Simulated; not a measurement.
**Vibrations at V_Al-H4 in AlAs (F-43m)**

Aim: the vibrational modes that V_Al-H4 brings to AlAs (F-43m) at charge 0. Model: a cell of 64 host atoms with 1 Al taken out and 4 H put in, relaxed beforehand.

Method: plane-wave PAW DFT, LDA; finite-displacement force constants among the atoms nearest to a defect, the others at rest.

## (1) Set-up

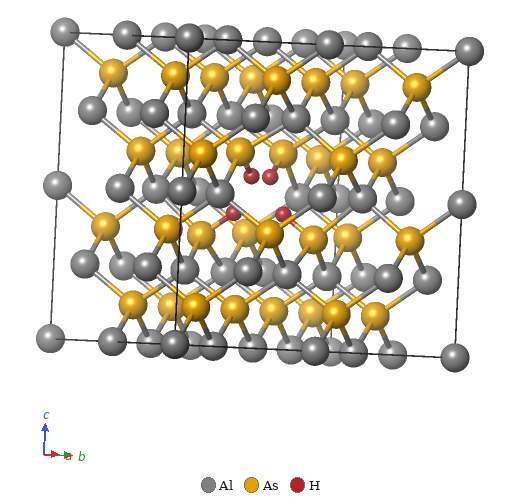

The cell as given, slightly off an axis (aluminium grey, arsenic orange, hydrogen red). Bonds to atoms that aren't drawn are left out. Some periodic images of atoms are drawn too.

The cell holds 67 atoms: 31 Al, 32 As and 4 H. Its edges and angles: a = 11.258 Å, b = 11.258 Å, c = 11.258 Å, α = 90.0°, β = 90.0°, γ = 90.0°. It derives from AlAs (space group F-43m). Nearest the centre at fractional (0.500, 0.500, 0.500): H66 at 1.17 Å, H67 at 1.17 Å, H65 at 1.18 Å, H64 at 1.21 Å, As46 at 2.68 Å, As53 at 2.68 Å, As31 at 2.69 Å, As8 at 2.72 Å.

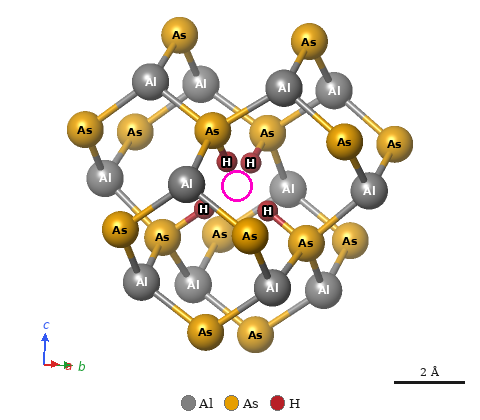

The atoms within 5 Å of the centre. A ring marks the centre wherever it is empty.

The cell's shortest repeat is 11.3 Å.

## (2) Vibrational modes, charge 0, moment 1

Displacing only the atoms next to the defect is far cheaper than the whole cell and serves for modes that stay there; each atom costs up to six self-consistent solves.

The 14 atoms nearest to the defect's starting centre are displaced in turn, the others stay at rest.

The choice cuts a shell of neighbours at 4.05 Å, so modes on the outermost atoms depend on the cut, which can also split degenerate modes.

phon.q0_M1/input.yaml

```yaml
crystal:
  lattice:
    - [11.25805814, 0.0, 0.0]
    - [0.0, 0.0, -11.25805814]
    - [0.0, 11.25805814, 0.0]
  atoms:
    - { symbol: Al, position: [3.595813e-05, 0.00094477197, 0.00049336555] }
    - { symbol: Al, position: [-0.00012110619, 0.24899044845, 0.24854818944] }
    - { symbol: Al, position: [0.24807103631, 0.00077777004, 0.24857982642] }
    - { symbol: Al, position: [0.24809164307, 0.24899780521, 0.00028515812] }
    - { symbol: As, position: [0.12262477309, 0.12355575004, 0.37392679136] }
    - { symbol: As, position: [0.12272006609, 0.37434819164, 0.12315679218] }
    - { symbol: As, position: [0.37340958827, 0.12365331616, 0.12320214746] }
    - { symbol: As, position: [0.35999373356, 0.36094433819, 0.3604134928] }
    - { symbol: Al, position: [-0.00044210952, 0.00046851302, 0.50054465619] }
    - { symbol: Al, position: [0.00033234857, 0.24940562277, 0.74947110083] }
    - { symbol: Al, position: [0.24846590362, 0.00127565819, 0.74945822701] }
    - { symbol: Al, position: [0.24366497518, 0.24461944699, 0.50326619704] }
    - { symbol: As, position: [0.12424810164, 0.12517551545, 0.87474026318] }
    - { symbol: As, position: [0.12399207978, 0.3755760826, 0.62506792473] }
    - { symbol: As, position: [0.37463278017, 0.12494636348, 0.62504988142] }
    - { symbol: As, position: [0.37433409816, 0.3752276384, 0.87612986588] }
    - { symbol: Al, position: [-0.000343971, 0.50100144924, 0.00011412081] }
    - { symbol: Al, position: [0.00033508651, 0.749946774, 0.24889857178] }
    - { symbol: Al, position: [0.24367521468, 0.50387604493, 0.24412735381] }
    - { symbol: Al, position: [0.2484257243, 0.74993863751, 0.00073953724] }
    - { symbol: As, position: [0.12396190689, 0.62556481239, 0.37511243719] }
    - { symbol: As, position: [0.12427522173, 0.87522174016, 0.1247157496] }
    - { symbol: As, position: [0.37464573902, 0.6255664072, 0.12438654944] }
    - { symbol: As, position: [0.37433531661, 0.87659617815, 0.37475455853] }
    - { symbol: Al, position: [0.00027805152, 0.50112754165, 0.50066639229] }
    - { symbol: Al, position: [-1.317578e-05, 0.75033383717, 0.74977199978] }
    - { symbol: Al, position: [0.24487551904, 0.49819676642, 0.75408499725] }
    - { symbol: Al, position: [0.2448901612, 0.75453158473, 0.49769866356] }
    - { symbol: As, position: [0.12314608855, 0.62618957866, 0.87611239635] }
    - { symbol: As, position: [0.12321798513, 0.87661255511, 0.62570231124] }
    - { symbol: As, position: [0.36214000835, 0.63830939491, 0.63784789424] }
    - { symbol: As, position: [0.37333936216, 0.87651125576, 0.87600507722] }
    - { symbol: Al, position: [0.50006481068, 0.00062215638, 0.00014126956] }
    - { symbol: Al, position: [0.50293790736, 0.24462266706, 0.24415599259] }
    - { symbol: Al, position: [0.74898387884, 0.00129003388, 0.24886842149] }
    - { symbol: Al, position: [0.74897925527, 0.24935478147, 0.00075258034] }
    - { symbol: As, position: [0.62462760228, 0.1249040962, 0.37512815437] }
    - { symbol: As, position: [0.62462405279, 0.37558936028, 0.12440748546] }
    - { symbol: As, position: [0.87429638677, 0.12519910806, 0.12469409964] }
    - { symbol: As, position: [0.87569458664, 0.37522653909, 0.37476177438] }
    - { symbol: Al, position: [0.50018652111, 0.00122024737, 0.50066879266] }
    - { symbol: Al, position: [0.49728862337, 0.24577487063, 0.75406374806] }
    - { symbol: Al, position: [0.74941223828, 0.00088534338, 0.74980253152] }
    - { symbol: Al, position: [0.75361929685, 0.24579369328, 0.49771926049] }
    - { symbol: As, position: [0.62526215957, 0.12406069145, 0.87611111465] }
    - { symbol: As, position: [0.63737638917, 0.36305369658, 0.63783146445] }
    - { symbol: As, position: [0.87569703718, 0.12411714932, 0.62572232486] }
    - { symbol: As, position: [0.8755297925, 0.37427864842, 0.87598973162] }
    - { symbol: Al, position: [0.50022500185, 0.50116131874, 0.00070424419] }
    - { symbol: Al, position: [0.49726766364, 0.75450068027, 0.2453139045] }
    - { symbol: Al, position: [0.75360021768, 0.49818225622, 0.24533613345] }
    - { symbol: Al, position: [0.74934569635, 0.75027134739, 0.00047378417] }
    - { symbol: As, position: [0.63734959268, 0.6382632824, 0.36262950738] }
    - { symbol: As, position: [0.62524323893, 0.87660957978, 0.12363402134] }
    - { symbol: As, position: [0.87568547654, 0.62617736403, 0.12364999162] }
    - { symbol: As, position: [0.87547015838, 0.87644166082, 0.37376405275] }
    - { symbol: Al, position: [0.5030016097, 0.75454551471, 0.7540421392] }
    - { symbol: Al, position: [0.75357974535, 0.50395270255, 0.75401921601] }
    - { symbol: Al, position: [0.7535609831, 0.75451275043, 0.5035179613] }
    - { symbol: As, position: [0.62464511767, 0.62559198273, 0.87594142838] }
    - { symbol: As, position: [0.62462556836, 0.8764779467, 0.62510038904] }
    - { symbol: As, position: [0.87553009195, 0.62557634286, 0.62508557262] }
    - { symbol: As, position: [0.87451686373, 0.87541442117, 0.87498777496] }
    - { symbol: H, position: [0.43759659174, 0.43863453991, 0.43817448371] }
    - { symbol: H, position: [0.44018193681, 0.56092719078, 0.56043812458] }
    - { symbol: H, position: [0.55997685362, 0.4410360416, 0.56038294565] }
    - { symbol: H, position: [0.55986414871, 0.56080410055, 0.44051799382] }
  host:
    repeats: [2, 2, 2]
    atoms:
      - { symbol: Al, position: [0.0, 0.0, 0.0] }
      - { symbol: Al, position: [0.0, 0.5, 0.5] }
      # ... 6 more atoms of the perfect host
basis:
  ecutwfc: 420
  xc_grid: 2
hamiltonian:
  xc: lda
kpoints:
  mp_grid: { grid: [1, 1, 1] }
magnetization:
  spin_polarized: true
  initial_magnetization: 1
  spin_locking: { lock_magnetization: hard }
scf:
  occupations: { method: fermi_dirac, width: 0.01 }
  max_iter: 80
output: {}
checkpoint:
  read: "../q0_M1.relax_smeared.run"
  write: "../phon.q0_M1.run"
  compress: false
  write_wavefunctions: false
  write_every: 100000
phonons:
  supercell: [1, 1, 1]
  displaced_sites: [7, 30, 41, 43, 45, 50, 52, 56, 57, 58, 63, 64, 65, 66]
```

Command:

```bash
dft run input.yaml --threads 4 --pin off --max-ram 14131MiB --backend cpu --events-out ev --progress --plain --runs-dir out
```

Numbers of over 12 decimals in the logs are rounded to 6 here.

The log of the run:

```text
[... repeated set-up lines and file paths are left out, and long positions are rounded to six places ...]
Engine: dft, aarch64-unknown-linux-gnu
Pseudopotentials: kind: paw
Pseudopotential: Al, paw, valence charge 3, recommended cutoff 420 eV (normal), Al.paw
Pseudopotential: As, paw, valence charge 15, recommended cutoff 420 eV (normal), As.paw
Pseudopotential: H, paw, valence charge 1, recommended cutoff 420 eV (normal), H.paw
Functional definition: SPW92
  exchange = slater_x
  correlation = pw_c
Crystal: 67 atoms, lattice volume = 1426.890 Å³
Basis set: ecut = 420 eV, 27825 PW (Γ), exchange–correlation on 160×160×160 points (8 copies of the dense FFT grid, shifted against one another)
Bands: 356, of which v1, the nominal top of the filled ones, is band 289 counted from 1 (288 counted from 0)
Symmetry: 1 space group operations
k-points: 1
Non-local potential: Al, projectors of the file, l = 0: 2, l = 1: 2, l = 2: 1
Non-local potential: As, projectors of the file, l = 0: 2, l = 1: 2, l = 2: 3, l = 3: 1
Non-local potential: H, projectors of the file, l = 0: 2, l = 1: 1
PAW form: soft (Blöchl's): semilocal exchange-correlation on the pseudo side does not see the compensation charge
PAW frozen core: Al, regenerated for the run's functional, and the local potential with it (the file was generated under x = pbe(κ = 0.804, μ = 0.219515), c = pbe(β = 0.066725))
PAW frozen core: As, regenerated for the run's functional, and the local potential with it (the file was generated under x = pbe(κ = 0.804, μ = 0.219515), c = pbe(β = 0.066725))
PAW one-centre angular grid: Al, 110 points (default); XC on 64 Gauss nodes
PAW one-centre angular grid: As, 590 points (default); XC on 64 Gauss nodes
PAW one-centre angular grid: H, 110 points (default); XC on 64 Gauss nodes
Initial density: read from a saved state, or passed on in memory by an earlier SCF of this step, an earlier step, the calling program or the single point that the run made first
Starting moments: Σ|m| = 1 μB on 67 of 67 sites; this step starts from the density that it was given
Initial wavefunctions: those read from a saved state, or passed on in memory by an earlier step or the calling program
Functional: x = slater, c = lda
iter 1 solved again at ethr=8.13e-12 eV; its pass at ethr=3.10e-3 eV (dr2=4.69e-8 eV) is discarded
SCF iter   1: F=—  HF=-168742.469775 eV  |F-HF|=—  |Δ(HF+E_count)|=         —  Δρ=6.88e-7 (↑6.78e-7 ↓6.88e-7)  dr2=4.69e-8  dr2_m=3.31e-11  M=1.000 μB ∫|m|=1.064 μB  β_m=0.30  ethr=8.13e-12  ⟨swp⟩=2.0  Hψ=1988  notcnv=0
preconditioner: auto → Resta (q_TF=auto, 2.346 Å⁻¹)  ε∞=4.3  [insulator: Δε(μ)=0.078 eV  Ē_g=8.648 eV  σ=0.010 eV  W_gap=0.96  n_scr=304 (ndim 8)  ℏωp=15.8 eV  f_vac=0.007  D(μ)=5.54/eV (n_scr^D=18)  ε∞_Penn≈4.3]
spin=Collinear: Resta preconditioning applied to the charge; magnetization (m = ρ↑ − ρ↓) channel mixes plain (no charge-response kernel on spin).
SCF iter   2: F=—  HF=-168742.469775 eV  |F-HF|=—  |Δ(HF+E_count)|=   3.58e-9  Δρ=5.39e-7 (↑5.30e-7 ↓5.39e-7)  dr2=2.97e-8  dr2_m=2.05e-11  M=1.000 μB ∫|m|=1.064 μB  β_m=0.65  ethr=8.13e-12  ⟨swp⟩=2.0  Hψ=752  notcnv=0
SCF iter   3: F=—  HF=-168742.469775 eV  |F-HF|=—  |Δ(HF+E_count)|=   1.16e-9  Δρ=1.64e-7 (↑1.60e-7 ↓1.64e-7)  dr2=3.06e-9  dr2_m=2.06e-12  M=1.000 μB ∫|m|=1.064 μB  β_m=0.65  ethr=5.14e-12  ⟨swp⟩=2.0  Hψ=892  notcnv=0
SCF iter   4: F=—  HF=-168742.469775 eV  |F-HF|=—  |Δ(HF+E_count)|=  4.37e-10  Δρ=4.71e-8 (↑4.71e-8 ↓4.60e-8)  dr2=9.53e-11  dr2_m=3.12e-13  M=1.000 μB ∫|m|=1.064 μB  β_m=0.81  ethr=1.00e-12  ⟨swp⟩=2.0  Hψ=1289  notcnv=0
SCF iter   5: F=-168742.469775 eV  HF=-168742.469775 eV  |F-HF|=2.91e-11  |Δ(HF+E_count)|=    0.00e0  Δρ=8.43e-9 (↑8.43e-9 ↓8.41e-9)  dr2=6.10e-12  dr2_m=7.24e-15  M=1.000 μB ∫|m|=1.064 μB  ethr=1.00e-12  ⟨swp⟩=3.0  Hψ=1874  notcnv=0
SCF 1 converged in 5 iterations: F = -168742.469775 eV  dr2 = 6.10e-12
[...]
SCF 81 converged in 4 iterations: F = -168742.469746 eV  dr2 = 6.76e-13
[...]
SCF 82 converged in 8 iterations: F = -168742.469748 eV  dr2 = 4.25e-13
[...]
SCF 83 converged in 4 iterations: F = -168742.469734 eV  dr2 = 7.82e-13
[...]
SCF 84 converged in 8 iterations: F = -168742.469747 eV  dr2 = 5.21e-13
[...]
SCF 85 converged in 3 iterations: F = -168742.469741 eV  dr2 = 5.78e-12
SCF converged after 5 iterations
Magnetization: 1.0000 μB (289.0000 up, 288.0000 down)
Absolute magnetization: 1.0629 μB (∫|ρ↑−ρ↓|, with the PAW one-centre terms)
Spin contamination: 0.0005 ħ² per cell (⟨S²⟩ above its minimum at these occupations)
Per-site moments (μB) at R_I (Å): [(0.00397549, 1.003274), (0.00421185, 1.000715), (0.00420732, 1.000682), [... 64 left out ...]
Free energy (F): -168742.469775 eV
Harris-Foulkes:  -168742.469775 eV  (|F-HF|=2.91e-11)
Internal energy: -168742.467000 eV  (E = F + TS)
E sigma→0 (E₀):  -168742.468387 eV
Entropy (-TS):   -0.002775 eV (-0.041 meV/atom)
Fermi energy:    7.563448 (↑ 7.565207, ↓ 6.908300) eV
--- Per-component energies (eV) ---
  E_band       = -8659.147437
  E_kinetic    = 4138.176913
  E_local      = -67823.585703  (includes V_loc(G=0)·N_el)
  E_nonlocal   = -20935.823427
  E_hartree    = 36189.207089
  E_xc         = -3794.908779
  E_vxc        = -3520.064741  (∫ρ·V_xc dr)
  E_paw        = -69882.074578  (= ΣΔE_a)
  E_vpaw       = 7103.740053  (= ΣTr[D̂ρ^β])
  E_aug_tail   = -0.004280  (compensation charges beyond the density's cutoff)
  E_ewald      = -46701.588810
  E_core_change = 68.134574  (= ΣΔE_core)
  E_smearing   = -0.002775  (= −TS)
  E_closure    = 0.000000  (closes the sum)
  Σ components = -168742.469775   (vs F -168742.469775, Δ=0.00e0)
--- Forces (eV/Å), atoms counted from 1 ---
  atom   1  Al    -0.00324619    -0.00341698     0.00243361
  atom   2  Al    -0.00432590     0.00040876    -0.00196000
  [... 5 atoms left out ...]
  atom   8  As    -0.00011228    -0.00033589    -0.00132017
  [... 22 atoms left out ...]
  atom  31  As     0.00242769    -0.00271066     0.00108256
  [... 12 atoms left out ...]
  atom  44  Al    -0.00103127     0.00285353     0.00114192
  [... 1 atom left out ...]
  atom  46  As    -0.00031615    -0.00256274    -0.00325644
  [... 6 atoms left out ...]
  atom  53  As    -0.00132350     0.00175097     0.00048144
  [... 4 atoms left out ...]
  atom  58  Al    -0.00183693    -0.00217710    -0.00079832
  [... 5 atoms left out ...]
  atom  64  H      0.00213574     0.00241849    -0.00154430
  atom  65  H      0.00084550    -0.00074650     0.00144449
  atom  66  H     -0.00168933    -0.00099019    -0.00093672
  atom  67  H     -0.00064887     0.00145501     0.00085841
  max |Σ_I F_I| component: 1.23e-7 eV/Å
--- Band table (eV) ---
  k-point 0 ↑: bands = ["-28.7129", "-28.7126", "-28.7125", "-28.6647", [... 348 left out ...] "11.9007", "11.9049", "11.9141", "11.9142"]
  k-point 0 ↓: bands = ["-28.7127", "-28.7124", "-28.7123", "-28.6636", [... 348 left out ...] "11.9159", "11.9320", "11.9321", "11.9387"]
--- Phonons: 84 displaced members + reference (amplitude 0.0025 Å, Σ member SCF iterations 474) ---
  symmetry images taken by strict's conditions (phonons.symmetry_images: auto; settled by no image being taken that strict refuses)
  force constants formed among 14 of 67 sites (As 7, As 30, Al 41, Al 43, As 45, Al 50, As 52, Al 56, Al 57, Al 58, H 63, H 64, H 65, H 66); the other 53 at rest. The modes move the named sites alone.
  the frequencies, the zero-point energy and the sums are of the block with the acoustic sum rule laid on its rows. Row sums over every site: 7.8e-5 eV/Å² at the most
  transpose residual: 5.2e-5 eV/Å²
  largest component of a force at the reference: 4.7e-3 eV/Å on a named site, 5.9e-3 eV/Å on a site at rest
  frequencies among the named sites at Γ of the cell (cm⁻¹): 109.43 110.77 117.44 119.44 120.99 122.41 135.74 156.62 175.73 188.83 189.08 194.24 298.17 300.89 302.73 307.34 309.17 311.05 316.70 320.56 326.46 327.06 331.36 334.40 338.01 340.40 344.86 347.61 [...]
  unstable modes among the named sites: 0
  frequencies as built, with no sum rule (cm⁻¹): 109.43 110.77 117.44 119.44 120.99 122.41 135.74 156.62 175.73 188.83 189.08 194.24 298.17 300.89 302.73 307.34 309.17 311.05 316.70 320.56 326.46 327.06 331.36 334.40 338.01 340.40 344.86 347.61 349.31 350.64 [...]
  zero-point energy: 1.248123 eV/cell   skipped modes (ω ≤ 0): 0
  not written: the harmonic force-constant file, the file of eigenvectors (these modes' are written with the force constants), the density of states and the dispersion, which are of every site
```

The job ended after 22 min (4 threads of Arm Neoverse V2, shared host; peak memory 2.9 GiB).

Frequencies (cm⁻¹): 109, 111, 117, 119, 121, 122, 136, 157, 176, 189, 189, 194, 298, 301, 303, 307, 309, 311, 317, 321, 326, 327, 331, 334, 338, 340, 345, 348, 349, 351, 463, 464, 478, 489, 499, 499, 523, 527, 2139, 2146, 2146, 2162.

The highest modes, neighbours within 0.3 cm⁻¹ together, with the atoms that hold the largest share of the mass-weighted motion:

```
mode (cm⁻¹)  modes  mostly on  share
       2162      1  4 H atoms   0.99
       2146      2  3 H atoms   0.99
       2139      1  4 H atoms   0.99
        527      1  4 H atoms   0.95
        523      1  4 H atoms   0.97
        499      1  4 H atoms   0.95
        499      1  4 H atoms   0.95
        489      1  3 H atoms   0.91
        478      1  3 H atoms   0.92
        464      1  4 H atoms   0.89
        463      1  3 H atoms   0.87
```

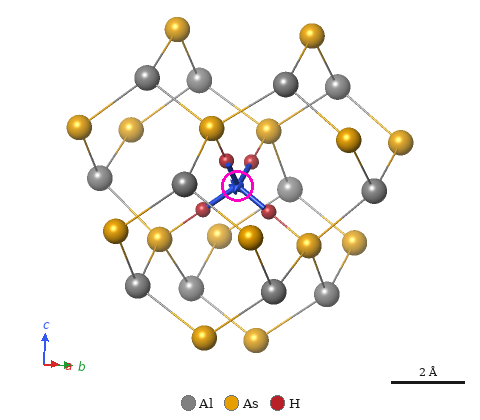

Displacements in the mode at 2162 cm⁻¹; arrows are exaggerated. A ring marks the centre wherever it is empty.

## (3) Results

```
atoms displaced      : 14
highest modes        : 2162, 2146 (2 modes), 2139, 527 cm⁻¹
highest mode lies on : 4 H atoms, share 0.99
```

What this shows: The highest mode among the displaced atoms lies at 2162 cm⁻¹, with a share of 0.99 on 4 H atoms. More than 3 % above the host's highest zone-centre mode (394 cm⁻¹, from a linear-response run of the host's unit cell, which may be at another functional or a lower cutoff, so it is good to some per cent) lie 2162 cm⁻¹ (4 H atoms), 2146 cm⁻¹ (2 modes, 3 H atoms), 2139 cm⁻¹ (4 H atoms), 527 cm⁻¹ (4 H atoms), 523 cm⁻¹ (4 H atoms), 499 cm⁻¹ (4 H atoms) and 5 more. A mode above the host's spectrum can't spread into the crystal, and holding atoms can only lower the highest mode, so that one is local unless the host has higher modes off the zone centre. In the relaxed cell the nearest neighbours of H66 are As46 at 1.51 Å, H67 at 1.91 Å and H65 at 1.91 Å. Deuterium moves the 2146 cm⁻¹ mode to 1530 cm⁻¹, a ratio of 1.403 against √2 = 1.414 for a hydrogen on a fixed wall. These values are harmonic: anharmonicity lowers a free stretch of hydrogen by some per cent, and for hydrogen in a short hydrogen bond or a bridge it is much larger. Limits: harmonic modes at zero temperature, the far atoms held, one cell of 67 atoms sampled at the zone centre, and LDA's own bond lengths, which move frequencies by a few per cent.

[Logs are printed without paths, hosts, clocks, repeated set-up lines and the standing remarks that a program may print on its own settings, such as how far it seeks lower states.]

[Hosts, paths, dates, database ids (printed as entryN), source tags and the programs' standing remarks are cut or masked in the printed files.]

[For some hosts the program warned that the k-mesh of the response run may be too coarse for force constants and the static dielectric constant; such warnings are not shown here.]
